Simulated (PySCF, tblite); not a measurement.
# CH₇F₂GeSi₂ radical: geometry, infrared bands and EPR parameters

Wanted: the infrared bands and EPR parameters of CH₇F₂GeSi₂ radical (`FC(F)[SiH2][GeH2][SiH2]`), by calculation.

The runs use tblite 0.8.0 and PySCF 2.14.0, with density-fitted response routines of our own; the level of theory stands in each step. All values are computed, except where a source is named. Atoms count from 0, in the outputs and in this text.

## Step 1: The starting structure

13 atoms, charge 0, multiplicity 2; geometry from: force field or distance geometry start.

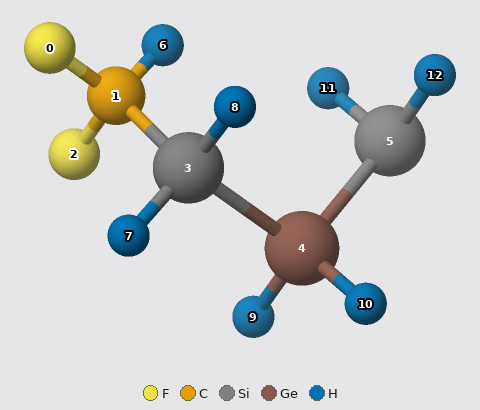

The starting geometry (fluorine yellow, carbon amber, silicon grey, germanium brown, hydrogen blue), atoms numbered; sticks join atoms by distance.

## Step 2: Geometry optimisation with GFN2-xTB

What the job is given:

```
{"job": {"kind": "relax", "xc": "GFN2-xTB", "basis": "xTB"}, "charge": 0, "multiplicity": 2}
F     -2.709700     1.461100    -0.371500
C     -1.559000     0.788600    -0.681200
F     -1.782100    -0.104600    -1.702000
Si    -0.977000    -0.148900     0.825100
Ge     0.978500    -1.280700     0.332200
Si     2.535300     0.250100    -0.433300
H     -0.770300     1.511300    -0.980500
H     -2.001300    -1.118000     1.243700
H     -0.718000     0.785100     1.932500
H      0.695000    -2.322800    -0.782700
H      1.512600    -1.994200     1.590300
H      2.007800     0.925000    -1.622200
H      2.783700     1.248300     0.631800
```

Run with:

```bash
$ OMP_NUM_THREADS=1 python probes_run.py task.json out
```

The driver reads the jobs from task.json and runs them one after another.

Output:

```text
step      E/eV     max force
  0    -557.70082    2.073
  1    -557.78472    1.094
  2    -557.88012    0.690
  3    -557.91061    0.576
  4    -557.92869    0.332
  5    -557.94121    0.330
  6    -557.95624    0.350
  7    -557.96873    0.317
  8    -557.97843    0.274
  9    -557.98433    0.160
 10    -557.98786    0.161
 11    -557.99128    0.185
 12    -557.99557    0.160
 13    -557.99958    0.181
 14    -558.00302    0.186
 15    -558.00612    0.238
 16    -558.00894    0.209
 17    -558.01163    0.169
 18    -558.01430    0.203
 19    -558.01689    0.192
 20    -558.01929    0.155
 21    -558.02138    0.134
 22    -558.02334    0.146
 23    -558.02576    0.166
 24    -558.02904    0.168
 25    -558.03264    0.160
 26    -558.03527    0.116
 27    -558.03661    0.077
 28    -558.03752    0.080
 29    -558.03864    0.091
 30    -558.04031    0.129
 31    -558.04258    0.151
 32    -558.04497    0.150
 33    -558.04698    0.137
 34    -558.04860    0.108
 35    -558.05021    0.102
 36    -558.05205    0.130
 37    -558.05383    0.145
 38    -558.05549    0.140
 39    -558.05731    0.147
 40    -558.05948    0.148
 41    -558.06166    0.143
 42    -558.06317    0.081
 43    -558.06394    0.062
 44    -558.06451    0.063
 45    -558.06527    0.101
 46    -558.06641    0.119
 47    -558.06776    0.096
 48    -558.06963    0.128
 49    -558.07106    0.114
 50    -558.07285    0.092
 51    -558.07354    0.088
 52    -558.07447    0.069
 53    -558.07500    0.059
 54    -558.07563    0.068
 55    -558.07648    0.089
 56    -558.07792    0.103
 57    -558.07978    0.083
 58    -558.08152    0.094
 59    -558.08282    0.080
 60    -558.08384    0.110
 61    -558.08400    0.204
 62    -558.08590    0.100
 63    -558.08727    0.086
 64    -558.09000    0.229
 65    -558.09174    0.070
 66    -558.09316    0.055
 67    -558.08784    0.457
 68    -558.09491    0.073
 69    -558.09567    0.060
 70    -558.09600    0.188
 71    -558.09720    0.062
 72    -558.09767    0.062
 73    -558.09963    0.095
 74    -558.10027    0.060
 75    -558.10102    0.078
 76    -558.10186    0.084
 77    -558.10285    0.055
 78    -558.10356    0.068
 79    -558.10408    0.106
 80    -558.10460    0.110
 81    -558.10534    0.103
 82    -558.10641    0.071
 83    -558.10783    0.085
 84    -558.10911    0.071
 85    -558.10735    0.302
 86    -558.11012    0.077
 87    -558.11049    0.061
 88    -558.11192    0.130
 89    -558.11242    0.102
 90    -558.11367    0.060
 91    -558.11438    0.040
 92    -558.11477    0.053
 93    -558.11508    0.064
 94    -558.11552    0.077
 95    -558.11613    0.062
 96    -558.11691    0.091
 97    -558.11829    0.116
 98    -558.11995    0.143
 99    -558.12354    0.197
100    -558.12523    0.159
101    -558.12685    0.104
102    -558.12772    0.077
103    -558.12851    0.076
104    -558.12901    0.075
105    -558.12997    0.072
106    -558.13108    0.076
107    -558.13215    0.064
108    -558.13266    0.085
109    -558.13291    0.041
110    -558.13302    0.042
111    -558.13320    0.037
112    -558.13333    0.034
113    -558.13347    0.032
114    -558.13357    0.028
115    -558.13366    0.021
116    -558.13379    0.028
117    -558.13401    0.040
118    -558.13431    0.053
119    -558.13463    0.061
120    -558.13485    0.054
121    -558.13497    0.037
122    -558.13506    0.041
123    -558.13527    0.058
124    -558.13560    0.078
125    -558.13618    0.102
126    -558.13702    0.104
127    -558.13810    0.089
128    -558.13914    0.068
129    -558.13965    0.146
130    -558.13733    0.238
131    -558.14060    0.123
132    -558.14111    0.087
133    -558.14212    0.081
134    -558.14338    0.227
135    -558.14497    0.123
136    -558.14675    0.125
137    -558.13734    0.703
138    -558.14938    0.061
139    -558.15072    0.047
140    -558.14127    0.686
141    -558.15221    0.024
142    -558.15313    0.025
143    -558.14771    0.548
144    -558.15404    0.024
145    -558.15450    0.042
146    -558.15476    0.188
147    -558.15521    0.080
148    -558.15541    0.071
149    -558.15661    0.136
150    -558.15747    0.065
151    -558.15855    0.064
152    -558.15959    0.068
153    -558.15688    0.300
154    -558.16001    0.161
155    -558.16038    0.118
156    -558.16081    0.025
157    -558.16093    0.025
158    -558.16101    0.026
159    -558.16110    0.027
160    -558.16119    0.024
161    -558.16128    0.019
162    -558.16137    0.019
163    -558.16144    0.015
164    -558.16150    0.017
165    -558.16155    0.018
166    -558.16159    0.017
167    -558.16164    0.016
168    -558.16172    0.019
169    -558.16183    0.026
170    -558.16200    0.028
171    -558.16223    0.037
172    -558.16231    0.087
173    -558.16271    0.039
174    -558.16302    0.045
175    -558.16372    0.171
176    -558.16476    0.085
177    -558.16574    0.053
178    -558.16054    0.491
179    -558.16744    0.063
180    -558.16831    0.048
181    -558.16330    0.421
182    -558.16963    0.039
183    -558.17028    0.044
184    -558.17031    0.171
185    -558.17144    0.041
186    -558.17178    0.041
187    -558.17258    0.056
188    -558.17288    0.033
189    -558.17311    0.031
190    -558.17325    0.027
191    -558.17345    0.017
192    -558.17353    0.015
193    -558.17359    0.019
194    -558.17366    0.019
195    -558.17373    0.018
196    -558.17380    0.016
197    -558.17385    0.017
198    -558.17388    0.018
199    -558.17391    0.017
200    -558.17394    0.014
201    -558.17398    0.012
202    -558.17402    0.013
203    -558.17405    0.013
204    -558.17408    0.014
205    -558.17410    0.016
206    -558.17413    0.015
207    -558.17417    0.023
208    -558.17425    0.031
209    -558.17437    0.033
210    -558.17452    0.031
211    -558.17466    0.032
212    -558.17480    0.032
213    -558.17498    0.041
214    -558.17526    0.043
215    -558.17570    0.049
216    -558.17627    0.059
217    -558.17692    0.059
218    -558.17750    0.064
219    -558.17749    0.177
220    -558.17834    0.080
221    -558.17865    0.065
222    -558.17912    0.039
223    -558.17948    0.067
224    -558.17973    0.057
225    -558.18015    0.044
226    -558.18044    0.047
227    -558.18073    0.051
228    -558.18094    0.053
229    -558.18112    0.043
230    -558.18129    0.048
231    -558.18144    0.043
232    -558.18157    0.041
233    -558.18176    0.033
234    -558.18195    0.042
235    -558.18211    0.024
236    -558.18213    0.036
237    -558.18221    0.018
238    -558.18225    0.014
239    -558.18229    0.015
240    -558.18234    0.014
241    -558.18237    0.012
242    -558.18240    0.011
243    -558.18244    0.016
244    -558.18247    0.014
245    -558.18249    0.014
246    -558.18250    0.011
247    -558.18251    0.008
```

The steps of the relaxation: (not every step is listed)

```csv
step,energy from step 0 (eV),largest force (eV/Å)
0,0.0000,2.0732
1,-0.0839,1.0942
2,-0.1793,0.6904
3,-0.2098,0.5758
4,-0.2279,0.3321
5,-0.2404,0.3298
6,-0.2554,0.3498
7,-0.2679,0.3173
8,-0.2776,0.2743
31,-0.3418,0.1505
54,-0.3748,0.0683
77,-0.4020,0.0553
100,-0.4244,0.1587
123,-0.4344,0.0583
146,-0.4539,0.1880
169,-0.4610,0.0257
192,-0.4727,0.0154
215,-0.4749,0.0489
238,-0.4814,0.0137
242,-0.4816,0.0107
243,-0.4816,0.0157
244,-0.4816,0.0144
245,-0.4817,0.0139
246,-0.4817,0.0112
247,-0.4817,0.0075
```

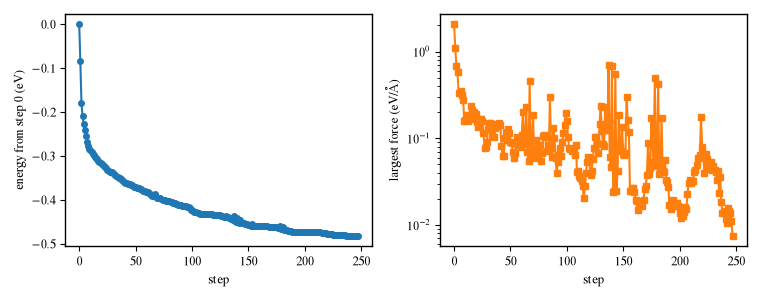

Energy and force, step by step.

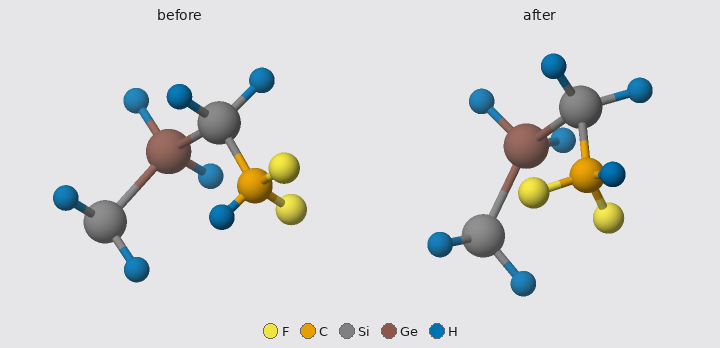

Before and after, at one scale.

Distances of close pairs at the start and the end, largest changes first:

```
   bond  before (Å)  after (Å)  change (Å)
 C1–Si3       1.867      1.934      +0.067
Si3–Ge4       2.313      2.358      +0.045
 Ge4–H9       1.552      1.523      -0.029
Ge4–Si5       2.314      2.337      +0.024
Ge4–H10       1.542      1.523      -0.019
  C1–H6       1.111      1.095      -0.016
Si5–H12       1.481      1.467      -0.014
 Si3–H8       1.472      1.465      -0.007
```

The final coordinates are the input of the step that follows.

## Step 3: Infrared spectrum with GFN2-xTB

What the job is given:

```
{"job": {"kind": "ir", "xc": "GFN2-xTB", "basis": "xTB"}, "charge": 0, "multiplicity": 2}
F     -1.144641     0.642976    -1.483387
C     -1.317558     1.174742    -0.233132
F     -0.225007     1.975862    -0.037267
Si    -1.253441    -0.266262     1.055170
Ge     0.813113    -1.197080     0.404653
Si     2.354286    -0.283101    -1.096387
H     -2.196659     1.826701    -0.275514
H     -2.492545    -1.008506     0.809909
H     -1.337184     0.423152     2.344919
H      0.495647    -2.612407    -0.058874
H      1.541849    -1.549412     1.695073
H      1.853492    -0.136787    -2.466544
H      2.904259     1.010609    -0.676348
```

Output:

```text
mode    cm-1     km/mol
  1      11.4      1.77
  2      42.5      1.69
  3      59.6      1.08
  4      98.6      1.56
  5     102.1      3.16
  6     198.4      0.01
  7     227.7     20.29
  8     313.5      9.30
  9     341.1     11.75
 10     351.0      8.69
 11     372.6      5.16
 12     428.8     12.58
 13     460.8     48.09
 14     493.3     17.08
 15     574.6     38.10
 16     605.7    294.34
 17     640.7    128.08
 18     644.6    318.51
 19     691.5    149.25
 20     756.9    169.25
 21     774.1    222.63
 22     888.0    214.53
 23     970.4     97.37
 24    1061.9     54.56
 25    1215.7     36.68
 26    1264.8      2.92
 27    1802.8    407.20
 28    1865.3    518.92
 29    2208.8    178.71
 30    2224.0    313.59
 31    2238.9    217.56
 32    2244.6    492.00
 33    2923.8     50.14
```

The strongest bands and the atoms that carry them (share of the mass-weighted mode):

```csv
cm⁻¹,km/mol,atoms
606,294.3,"H7 28 %, H8 26 %, C1 21 %"
645,318.5,H9 68 %
774,222.6,"H12 42 %, H11 41 %"
1803,407.2,"H10 52 %, H9 47 %"
1865,518.9,"H9 51 %, H10 47 %"
2224,313.6,"H11 74 %, H12 19 %"
2239,217.6,"H7 83 %, H8 14 %"
2245,492.0,"H8 81 %, H7 13 %"
```

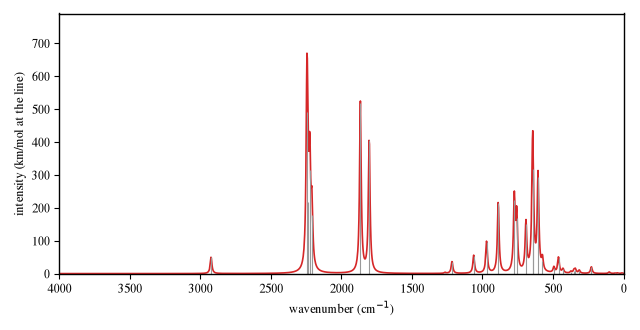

The infrared spectrum from these modes, unscaled. Lines are broadened to a width of 14 cm⁻¹ (Lorentzian).

## Step 4: g tensor and hyperfine couplings: B3LYP/def2-TZVP-core+pcH-1

The job, as its differences from that of step 3:

```diff
@@ -1,2 +1,2 @@
-{"job": {"kind": "ir", "xc": "GFN2-xTB", "basis": "xTB"}, "charge": 0, "multiplicity": 2}
+{"job": {"kind": "epr", "basis": "pcH-1"}, "charge": 0, "multiplicity": 2}
 F     -1.144641     0.642976    -1.483387
```

Level: UKS B3LYP, def2-TZVP-core on Ge, pcH-1 on C F H Si, non-relativistic, mean-field spin-orbit, GIAO.

Output:

```text
UKS, coarse grid
  cycle   1  E = -2897.91007544  |g| = 1.39e+00
  cycle   2  E = -2897.79858143  |g| = 1.09e+00
  cycle   3  E = -2897.98456031  |g| = 4.25e-01
  cycle   4  E = -2898.02845345  |g| = 8.50e-02
  cycle   5  E = -2898.03002159  |g| = 1.60e-02
  cycle   6  E = -2898.03007941  |g| = 3.37e-03
  cycle   7  E = -2898.03008120  |g| = 7.72e-04
UKS, final grid
  cycle   1  E = -2898.03006510  |g| = 7.53e-04
  cycle   2  E = -2898.03006497  |g| = 1.03e-03
  cycle   3  E = -2898.03006541  |g| = 1.09e-04
  cycle   4  E = -2898.03006541  |g| = 3.13e-05
  cycle   5  E = -2898.03006541  |g| = 2.08e-05
E = -2898.03006541 Eh   <S^2> = 0.7522 (exact 0.7500)
g shifts (ppm)      1          2          3
  rmc          -136       -136       -136
  gc             15         59         97
  oz_so       -1140       2033       2890
  total       -1261       1956       2851
hyperfine (MHz)  atom isotope    a_iso     a_fc   dipolar eigenvalues
    0   19F      11.47      11.37     -7.21     -6.86     14.07
    1   13C      -2.22      -2.23     -0.51     -0.17      0.68
    2   19F      19.49      19.40     -8.39     -8.04     16.43
    3  29Si     -65.30     -65.38    -14.09      6.71      7.38
    4  73Ge     -17.76     -17.79     -2.89      0.59      2.29
    5  29Si    -438.02    -439.01   -169.79     84.73     85.06
    6    1H       3.64       3.64     -0.64     -0.39      1.04
    7    1H      10.98      10.97     -0.99     -0.30      1.29
    8    1H       7.04       7.04     -0.93     -0.36      1.29
    9    1H      -0.64      -0.64     -2.37     -1.20      3.57
   10    1H      -0.06      -0.05     -2.37     -1.19      3.56
   11    1H      29.63      29.60     -9.43      1.51      7.92
   12    1H      26.87      26.84     -9.43      1.45      7.98
```

Wall time 2.9 min (1 thread of Arm Neoverse V1, shared host); peak memory 1.4 GiB.

Principal g values 2.00106, 2.00428, 2.00517; g(iso) = 2.00350, against 2.00232 for a free electron.

Mean a(iso) over the nuclei that a row names, and the largest dipolar term of the row (other rows stand at the frozen geometry):

```
  nuclei  isotope  a(iso) (MHz)  a(iso) (G, at g = 2.0023)  largest dipolar term (MHz)
     Si5     29Si        -438.0                     -156.3                      -169.8
     Si3     29Si         -65.3                      -23.3                       -14.1
H11, H12       1H          28.2                       10.1                        -9.4
     Ge4     73Ge         -17.8                       -6.3                        -2.9
  F0, F2      19F          15.5                        5.5                        16.4
  H7, H8       1H           9.0                        3.2                         1.3
      H6       1H           3.6                        1.3                         1.0
      C1      13C          -2.2                       -0.8                         0.7
 H9, H10       1H          -0.3                       -0.1                         3.6
```

Mulliken spin populations:

F0 0.00; C1 0.00; F2 0.00; Si3 0.06; Ge4 0.00; Si5 0.94; H6 0.00; H7 0.01; H8 0.00; H9 0.00; H10 0.00; H11 0.00; H12 0.00

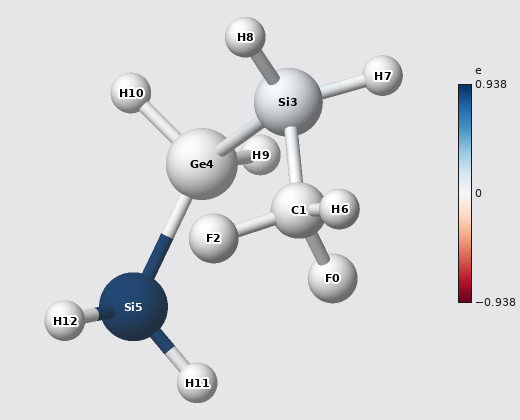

Mulliken spin populations, as colours on the atoms.

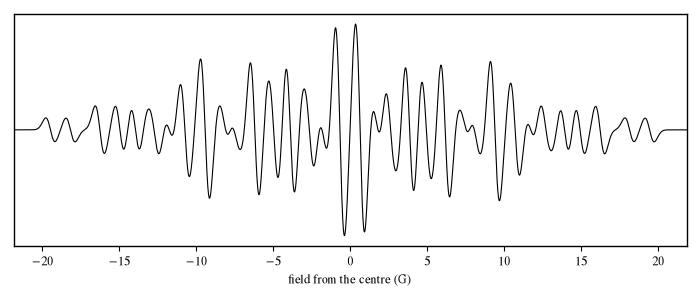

First-order isotropic spectrum (first derivative, main isotopes with spin only, couplings over 0.8 MHz, Gaussian width 0.3 G; couplings of the frozen geometry, rotation of groups not averaged beyond the rows shown).

Orbitals, density, ELF and potential are computed afterwards from the orbital file.

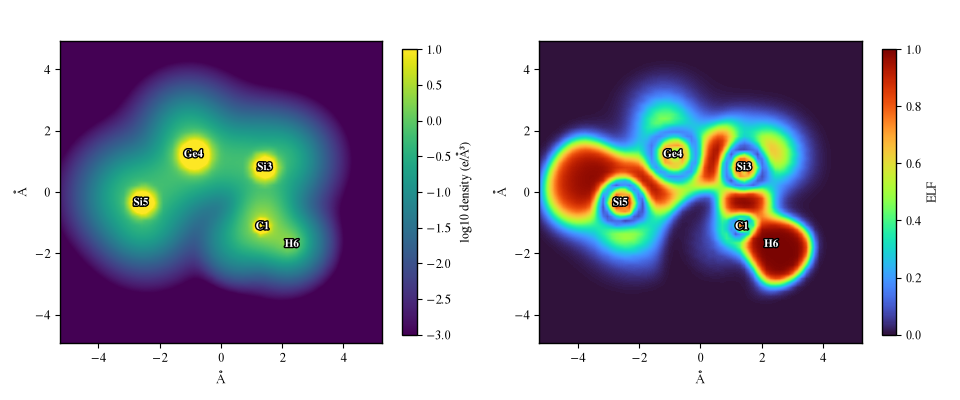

Density (left) and ELF (right) in a plane through or near 5 of the atoms.

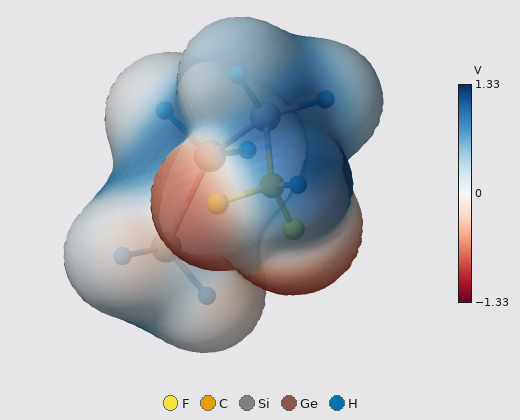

The potential that a unit positive charge feels on the 0.002 e/bohr³ surface, from -0.82 V near F0 to 1.33 V near Si3.

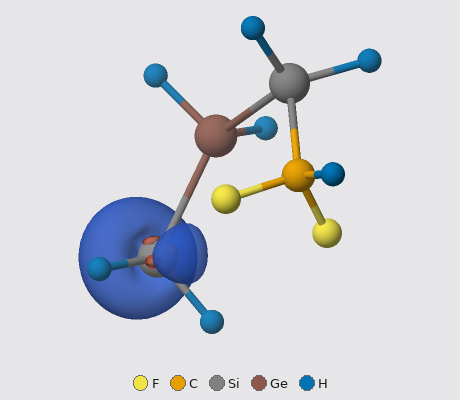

Spin density at ±0.05 e/Å³ (alpha excess blue, beta excess red).

## Step 5: Summary of results

```
                                                                  quantity                    value
                                 strongest single infrared mode (GFN2-xTB)    1865 cm⁻¹, 519 km/mol
                                              zero-point energy (GFN2-xTB)            41.6 kcal/mol
                                                            g(iso) (B3LYP)                  2.00350
                                                                      ⟨S²⟩       0.752 (exact 0.75)
                                        largest a(iso) (averaged by class)  29Si on Si5, -438.0 MHz
potential on the surface of density 0.002 e/bohr³, 1st and 99th percentile       -0.82 V and 1.33 V
```

**Reading.** Relaxing lowered the energy by 0.482 eV in 247 steps; the close pair that moved most is C1–Si3, from 1.867 to 1.934 Å. No mode is imaginary among the 33: a minimum at this level. The strongest single mode, at 1865 cm⁻¹, moves mainly H9 and H10. GFN2-xTB is a fitted tight-binding method: band positions and strengths are rough. Its intensities can rank the bands wrongly. Most of the unpaired spin sits on Si5 (0.94 e). The isotropic g lies 1.2 ppt above the free-electron value. The hyperfine terms hold no scalar relativity, which the heavier nuclei need. These values are for one conformer; the search (at its own cheap level) found 2 more, at 0.05, 3.93 kcal/mol, and measured spectra average over such forms.
